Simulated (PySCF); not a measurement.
# C3H9BN2: NMR shifts at several levels of theory, part 2 of 2

PySCF 2.14.0. Atoms count from 0. The steps go on from the part before.

### Step 5. Shielding tensors: BHandHLYP/pcSseg-1

The job: settings as JSON, then the geometry in Å.

```
{"job": {"kind": "nmr", "xc": "BHandHLYP", "basis": "pcSseg-1", "pop": false}, "charge": 0, "multiplicity": 1}
N      1.127440    -0.529435     1.283120
B      0.901627     0.180123     0.074834
N      1.945653     0.907241    -0.549384
C     -0.524681     0.163728    -0.595328
C     -1.772705     0.139806     0.258620
C     -1.391542    -1.072701    -0.519954
H      0.401788    -1.045962     1.757238
H      2.012268    -0.549003     1.768935
H      1.803127     1.418322    -1.407289
H      2.886844     0.975359    -0.189393
H     -0.625623     0.731959    -1.527555
H     -2.639500     0.716430    -0.076596
H     -1.645230     0.129430     1.345770
H     -1.994966    -1.336156    -1.393363
H     -0.993657    -1.940066     0.016404
```

With the program's defaults for keys left out, this is: GIAO BHandHLYP/pcSseg-1 NMR shielding, non-relativistic, gas phase.

Log:

```text
coarse grid: 12048 points
cycle   1  E = -253.8855030122  dE =  9.072e-01  |g| = 4.759e-01  |ddm| = 3.210e+00
cycle   2  E = -253.9094873177  dE = -2.398e-02  |g| = 3.999e-01  |ddm| = 6.326e-01
cycle   3  E = -253.9436279284  dE = -3.414e-02  |g| = 3.944e-02  |ddm| = 3.031e-01
cycle   4  E = -253.9439609758  dE = -3.330e-04  |g| = 1.372e-02  |ddm| = 3.764e-02
cycle   5  E = -253.9440045842  dE = -4.361e-05  |g| = 2.966e-03  |ddm| = 1.165e-02
cycle   6  E = -253.9440065837  dE = -2.000e-06  |g| = 8.975e-04  |ddm| = 3.193e-03
final grid: 115168 points
cycle   7  E = -253.9707215384  dE = -1.970e-05  |g| = 4.765e-03  |ddm| = 1.478e-02
cycle   8  E = -253.9707224405  dE = -9.021e-07  |g| = 4.471e-03  |ddm| = 6.054e-03
cycle   9  E = -253.9707267429  dE = -4.302e-06  |g| = 1.480e-04  |ddm| = 2.879e-03
cycle  10  E = -253.9707267489  dE = -6.086e-09  |g| = 1.000e-04  |ddm| = 2.391e-04
cycle  11  E = -253.9707267512  dE = -2.264e-09  |g| = 2.417e-05  |ddm| = 8.270e-05
cycle  12  E = -253.9707267514  dE = -1.453e-10  |g| = 5.907e-06  |ddm| = 2.125e-05
converged SCF energy = -253.9707267514

GIAO shielding tensors (ppm)
atom      isotropic    diamagn.    paramagn.     s11        s22        s33       span
  0 N      215.022     317.948    -102.926    170.434    219.532    255.099     84.665
  1 B       72.201     191.108    -118.907     48.261     57.300    111.043     62.782
  2 N      204.368     316.331    -111.963    156.145    201.807    255.152     99.007
  3 C      187.263     251.712     -64.449    152.894    173.686    235.208     82.314
  4 C      179.598     251.955     -72.357    152.158    170.886    215.751     63.593
  5 C      179.556     252.234     -72.679    152.121    170.925    215.621     63.499
  6 H       30.316      33.051      -2.735     22.786     31.153     37.010     14.224
  7 H       29.892      30.897      -1.005     23.271     26.586     39.820     16.549
  8 H       29.228      31.468      -2.240     22.952     27.395     37.339     14.387
  9 H       29.617      30.361      -0.744     23.211     26.243     39.397     16.185
 10 H       32.071      33.106      -1.035     24.803     29.646     41.763     16.960
 11 H       30.982      30.509       0.473     24.959     26.527     41.459     16.501
 12 H       31.350      32.155      -0.806     24.971     29.529     39.549     14.578
 13 H       30.975      30.489       0.486     24.960     26.517     41.448     16.488
 14 H       31.335      32.103      -0.768     24.949     29.525     39.532     14.583
```

Run time: 16 s. Hardware: 1 thread, shared host.

In short: δ C4 4.4, C3 -3.3, N0 55.3, B1 32.4, H6 1.68, H11 0.46 ppm (means over like atoms).

### Step 6. Nuclear shieldings: CAM-B3LYP/pcSseg-1

Settings changed since step 5:

```diff
@@ -1,2 +1,2 @@
-{"job": {"kind": "nmr", "xc": "BHandHLYP", "basis": "pcSseg-1", "pop": false}, "charge": 0, "multiplicity": 1}
+{"job": {"kind": "nmr", "xc": "CAM-B3LYP", "basis": "pcSseg-1", "pop": false}, "charge": 0, "multiplicity": 1}
 N      1.127440    -0.529435     1.283120
```

Method: GIAO CAM-B3LYP/pcSseg-1 NMR shielding, non-relativistic, gas phase.

Log:

```text
coarse grid: 12048 points
cycle   1  E = -253.8872887704  dE =  8.893e-01  |g| = 5.185e-01  |ddm| = 3.221e+00
cycle   2  E = -253.9007235323  dE = -1.343e-02  |g| = 5.015e-01  |ddm| = 6.937e-01
cycle   3  E = -253.9525339834  dE = -5.181e-02  |g| = 3.528e-02  |ddm| = 3.355e-01
cycle   4  E = -253.9527771829  dE = -2.432e-04  |g| = 1.836e-02  |ddm| = 4.072e-02
cycle   5  E = -253.9528539464  dE = -7.676e-05  |g| = 3.898e-03  |ddm| = 1.545e-02
cycle   6  E = -253.9528574634  dE = -3.517e-06  |g| = 1.019e-03  |ddm| = 3.938e-03
final grid: 115168 points
cycle   7  E = -253.9944914450  dE = -3.081e-05  |g| = 6.304e-03  |ddm| = 1.603e-02
cycle   8  E = -253.9944917121  dE = -2.671e-07  |g| = 6.414e-03  |ddm| = 7.697e-03
cycle   9  E = -253.9945001329  dE = -8.421e-06  |g| = 2.486e-04  |ddm| = 3.765e-03
cycle  10  E = -253.9945001429  dE = -9.974e-09  |g| = 1.875e-04  |ddm| = 3.288e-04
cycle  11  E = -253.9945001509  dE = -8.035e-09  |g| = 2.546e-05  |ddm| = 1.449e-04
cycle  12  E = -253.9945001511  dE = -1.733e-10  |g| = 7.557e-06  |ddm| = 2.851e-05
converged SCF energy = -253.9945001511

GIAO shielding tensors (ppm)
atom      isotropic    diamagn.    paramagn.     s11        s22        s33       span
  0 N      213.493     317.080    -103.588    168.025    217.992    254.461     86.436
  1 B       67.887     191.827    -123.940     42.927     51.223    109.510     66.583
  2 N      202.624     315.345    -112.722    154.114    199.413    254.344    100.231
  3 C      184.307     251.567     -67.259    150.071    171.338    231.512     81.441
  4 C      177.062     251.849     -74.787    149.660    169.126    212.400     62.740
  5 C      177.017     252.110     -75.094    149.616    169.162    212.272     62.656
  6 H       30.206      33.036      -2.830     22.901     31.077     36.641     13.740
  7 H       29.797      30.825      -1.028     23.417     26.527     39.447     16.030
  8 H       29.141      31.401      -2.260     23.066     27.348     37.009     13.943
  9 H       29.511      30.281      -0.769     23.330     26.134     39.070     15.740
 10 H       31.875      33.001      -1.126     24.790     29.561     41.273     16.484
 11 H       30.830      30.318       0.511     24.917     26.509     41.064     16.147
 12 H       31.205      32.136      -0.931     24.952     29.503     39.161     14.209
 13 H       30.823      30.293       0.530     24.918     26.499     41.053     16.135
 14 H       31.191      32.079      -0.888     24.930     29.500     39.144     14.214
```

Run time: 19 s. Hardware: 1 thread, shared host.

In short: δ C4 5.4, C3 -1.9, N0 59.2, B1 31.5, H6 1.66, H11 0.50 ppm (means over like atoms).

### Step 7. Nuclear shieldings: wB97X-D/pcSseg-1

Settings changed since step 6:

```diff
@@ -1,2 +1,2 @@
-{"job": {"kind": "nmr", "xc": "CAM-B3LYP", "basis": "pcSseg-1", "pop": false}, "charge": 0, "multiplicity": 1}
+{"job": {"kind": "nmr", "xc": "wB97X-D", "basis": "pcSseg-1", "pop": false}, "charge": 0, "multiplicity": 1}
 N      1.127440    -0.529435     1.283120
```

Level: GIAO wB97X-D/pcSseg-1 NMR shielding, non-relativistic, gas phase.

Log:

```text
coarse grid: 12048 points
cycle   1  E = -253.9553060478  dE =  9.416e-01  |g| = 4.842e-01  |ddm| = 3.215e+00
cycle   2  E = -253.9799972846  dE = -2.469e-02  |g| = 4.163e-01  |ddm| = 5.967e-01
cycle   3  E = -254.0148335072  dE = -3.484e-02  |g| = 3.319e-02  |ddm| = 2.587e-01
cycle   4  E = -254.0151245912  dE = -2.911e-04  |g| = 1.582e-02  |ddm| = 4.439e-02
cycle   5  E = -254.0151841671  dE = -5.958e-05  |g| = 3.267e-03  |ddm| = 1.413e-02
cycle   6  E = -254.0151869919  dE = -2.825e-06  |g| = 9.003e-04  |ddm| = 3.797e-03
final grid: 115168 points
cycle   7  E = -254.0471174738  dE = -1.558e-04  |g| = 8.591e-03  |ddm| = 3.661e-02
cycle   8  E = -254.0471212863  dE = -3.813e-06  |g| = 8.062e-03  |ddm| = 1.086e-02
cycle   9  E = -254.0471335718  dE = -1.229e-05  |g| = 4.127e-04  |ddm| = 4.124e-03
cycle  10  E = -254.0471336195  dE = -4.772e-08  |g| = 2.701e-04  |ddm| = 9.107e-04
cycle  11  E = -254.0471336376  dE = -1.812e-08  |g| = 3.807e-05  |ddm| = 2.723e-04
cycle  12  E = -254.0471336382  dE = -5.479e-10  |g| = 1.215e-05  |ddm| = 7.894e-05
converged SCF energy = -254.0471336382

GIAO shielding tensors (ppm)
atom      isotropic    diamagn.    paramagn.     s11        s22        s33       span
  0 N      214.001     318.066    -104.065    169.877    219.080    253.045     83.167
  1 B       71.835     191.799    -119.964     48.317     56.368    110.821     62.504
  2 N      203.086     316.491    -113.405    155.618    201.362    252.278     96.660
  3 C      186.391     252.704     -66.313    152.984    174.116    232.073     79.088
  4 C      178.481     252.638     -74.157    151.796    170.612    213.034     61.238
  5 C      178.438     252.923     -74.485    151.759    170.641    212.914     61.155
  6 H       30.228      33.062      -2.835     22.902     31.118     36.663     13.761
  7 H       29.850      30.834      -0.984     23.410     26.577     39.562     16.153
  8 H       29.181      31.473      -2.292     23.089     27.404     37.050     13.962
  9 H       29.552      30.316      -0.764     23.336     26.182     39.138     15.801
 10 H       31.941      33.171      -1.230     24.809     29.558     41.455     16.647
 11 H       30.883      30.490       0.393     24.945     26.517     41.186     16.241
 12 H       31.253      32.194      -0.942     24.963     29.513     39.281     14.318
 13 H       30.876      30.469       0.407     24.945     26.507     41.176     16.230
 14 H       31.239      32.142      -0.903     24.942     29.510     39.264     14.322
```

Wall time 18 s (1 thread, shared host).

In short: δ C4 6.1, C3 -1.9, N0 55.4, B1 29.8, H6 1.68, H11 0.50 ppm (means over like atoms).

### Step 8. Shielding tensors: LC-wPBE/pcSseg-1

Settings changed since step 7:

```diff
@@ -1,2 +1,2 @@
-{"job": {"kind": "nmr", "xc": "wB97X-D", "basis": "pcSseg-1", "pop": false}, "charge": 0, "multiplicity": 1}
+{"job": {"kind": "nmr", "xc": "LC-wPBE", "basis": "pcSseg-1", "pop": false}, "charge": 0, "multiplicity": 1}
 N      1.127440    -0.529435     1.283120
```

With the program's defaults for keys left out, this is: GIAO LC-wPBE/pcSseg-1 NMR shielding, non-relativistic, gas phase.

Log:

```text
coarse grid: 12048 points
cycle   1  E = -253.8834650087  dE =  1.064e+00  |g| = 4.564e-01  |ddm| = 3.194e+00
cycle   2  E = -253.9179330476  dE = -3.447e-02  |g| = 3.300e-01  |ddm| = 5.055e-01
cycle   3  E = -253.9387917161  dE = -2.086e-02  |g| = 4.308e-02  |ddm| = 2.025e-01
cycle   4  E = -253.9393405358  dE = -5.488e-04  |g| = 1.326e-02  |ddm| = 5.346e-02
cycle   5  E = -253.9393848040  dE = -4.427e-05  |g| = 3.094e-03  |ddm| = 1.327e-02
cycle   6  E = -253.9393874792  dE = -2.675e-06  |g| = 9.219e-04  |ddm| = 4.059e-03
final grid: 115168 points
cycle   7  E = -253.9742202438  dE = -4.983e-05  |g| = 7.372e-03  |ddm| = 2.522e-02
cycle   8  E = -253.9742256427  dE = -5.399e-06  |g| = 6.118e-03  |ddm| = 8.013e-03
cycle   9  E = -253.9742323400  dE = -6.697e-06  |g| = 3.139e-04  |ddm| = 3.194e-03
cycle  10  E = -253.9742323686  dE = -2.862e-08  |g| = 2.119e-04  |ddm| = 5.065e-04
cycle  11  E = -253.9742323797  dE = -1.106e-08  |g| = 2.408e-05  |ddm| = 1.863e-04
cycle  12  E = -253.9742323800  dE = -3.155e-10  |g| = 7.500e-06  |ddm| = 5.993e-05
converged SCF energy = -253.9742323800

GIAO shielding tensors (ppm)
atom      isotropic    diamagn.    paramagn.     s11        s22        s33       span
  0 N      216.281     317.507    -101.226    170.250    224.007    254.586     84.336
  1 B       70.212     191.251    -121.039     44.840     52.367    113.430     68.590
  2 N      205.919     315.940    -110.020    156.606    207.151    254.001     97.394
  3 C      189.978     252.533     -62.555    157.149    179.489    233.296     76.147
  4 C      182.789     252.402     -69.613    156.588    176.377    215.401     58.813
  5 C      182.739     252.715     -69.976    156.534    176.410    215.273     58.739
  6 H       30.126      32.908      -2.782     22.739     31.006     36.633     13.894
  7 H       29.733      30.792      -1.060     23.202     26.414     39.583     16.381
  8 H       29.098      31.392      -2.294     22.925     27.284     37.085     14.161
  9 H       29.458      30.276      -0.818     23.165     26.052     39.157     15.992
 10 H       31.782      33.107      -1.326     24.519     29.325     41.500     16.982
 11 H       30.794      30.509       0.285     24.792     26.260     41.330     16.538
 12 H       31.142      32.044      -0.902     24.768     29.247     39.411     14.644
 13 H       30.787      30.498       0.290     24.793     26.250     41.318     16.525
 14 H       31.128      32.001      -0.873     24.745     29.243     39.395     14.649
```

It took 25 s on 1 thread, shared host.

In short: δ C4 5.8, C3 -1.4, N0 56.6, B1 31.0, H6 1.72, H11 0.54 ppm (means over like atoms).

### Step 9. Comparing the runs: NMR shifts

Shifts (ppm) of some atoms, chosen among heavy atoms and hydrogens apart, means over like atoms, with basis size and wall time:

| run | C4 | C3 | H11 | H12 | H10 | N0 | B1 | functions | time |
| --- | --- | --- | --- | --- | --- | --- | --- | --- | --- |
| WP04/pcSseg-1 | 8.2 | 0.4 | 0.48 | 0.17 | -0.53 | 51.3 | 30.7 | 147 | 19 s |
| B97-2/pcSseg-1 | 6.5 | -1.4 | 0.50 | 0.13 | -0.55 | 55.6 | 28.7 | 147 | 18 s |
| BHandHLYP/pcSseg-1 | 4.4 | -3.3 | 0.46 | 0.10 | -0.63 | 55.3 | 32.4 | 147 | 16 s |
| CAM-B3LYP/pcSseg-1 | 5.4 | -1.9 | 0.50 | 0.13 | -0.55 | 59.2 | 31.5 | 147 | 19 s |
| wB97X-D/pcSseg-1 | 6.1 | -1.9 | 0.50 | 0.13 | -0.56 | 55.4 | 29.8 | 147 | 18 s |
| LC-wPBE/pcSseg-1 | 5.8 | -1.4 | 0.54 | 0.19 | -0.46 | 56.6 | 31.0 | 147 | 25 s |

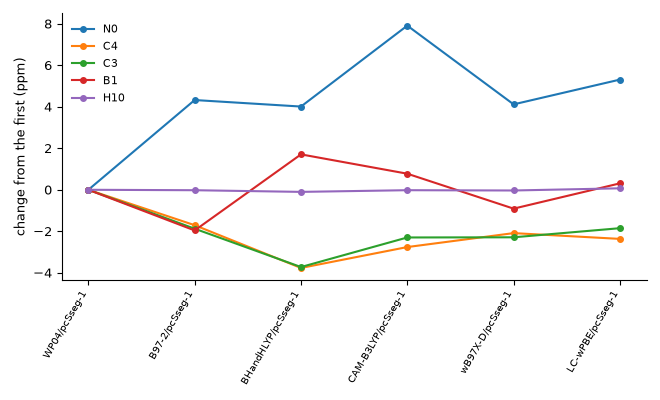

How five of the tabulated atoms move from run to run.

### Step 10. Summary of results

What follows sums up all 2 parts.

| quantity | value |
| --- | --- |
| point group | Cs |
| rotational constants (main isotopes) | 6.32, 2.46, 2.06 GHz |
| 13C shifts against TMS (WP04/pcSseg-1, means over atoms taken as alike) | 8.2, 0.4 ppm |
| 1H shifts against TMS (WP04/pcSseg-1, means over atoms taken as alike) | 1.66, 0.48, 0.17, -0.53 ppm |
| 15N shifts against NH3 (WP04/pcSseg-1, means over atoms taken as alike) | 51.3 ppm |
| 11B shifts against BF3·OEt2 (WP04/pcSseg-1) | 30.7 ppm |
| range of the shift of N0 | 51.3 to 59.2 ppm |

**Reading.** Single values in the summary come from the first run of each kind that ended normally (WP04/pcSseg-1), which need not be the best level. The optimisation took 21 steps and gained 0.075 eV; among the close pairs (by a distance rule), N0–B1 changed most, from 1.403 to 1.419 Å. No frequency check was run at this level, so the end point may be a saddle. Across the 6 runs the shift of N0 (with its like atoms) moves most, between 51.3 (WP04/pcSseg-1) and 59.2 ppm (CAM-B3LYP/pcSseg-1).
